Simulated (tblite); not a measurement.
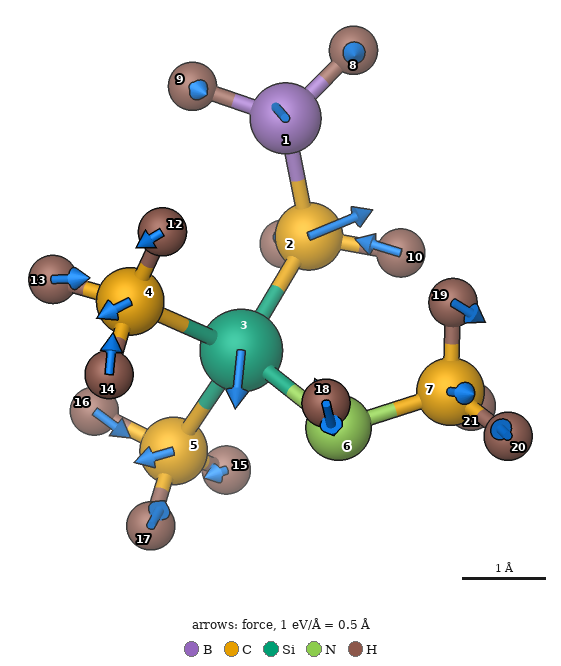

Starting geometry of C$_{4}$H$_{14}$BNSi with the computed forces as blue arrows. Style: ball-and-stick. Shown face on.

These are results of tblite, GFN2-xTB geometry optimisation, gas phase, not measurements. 

**Is this structure relaxed? If not, where do the atoms go?**

It isn't relaxed: the largest force vector, on the B atom, is 2.41 eV/Å. The final displacements have little in common with the starting forces (cosine between the two patterns 0.20). The largest move after the best rigid fit is that of an H atom, 1.10 Å. By element the largest moves are H 1.10 Å, N 0.66 Å, C 0.57 Å, Si 0.18 Å, B 0.16 Å. Some distances before and after: C–Si 1.853 → 1.942 Å, N–Si 1.783 → 1.731 Å, H–N 1.053 → 1.010 Å, C–H 1.130 → 1.089 Å. Bond angles that change, for instance: Si–N–C 109.9° → 123.6°, Si–N–H 105.6° → 116.3°, N–C–H 105.2° → 112.7°. Among other motions, groups turn about C–Si by about 45°. After 154 geometry steps the energy has fallen by 1.245 eV. Cost: 2 s on 1 thread of Arm Neoverse N1, with other jobs on the host.
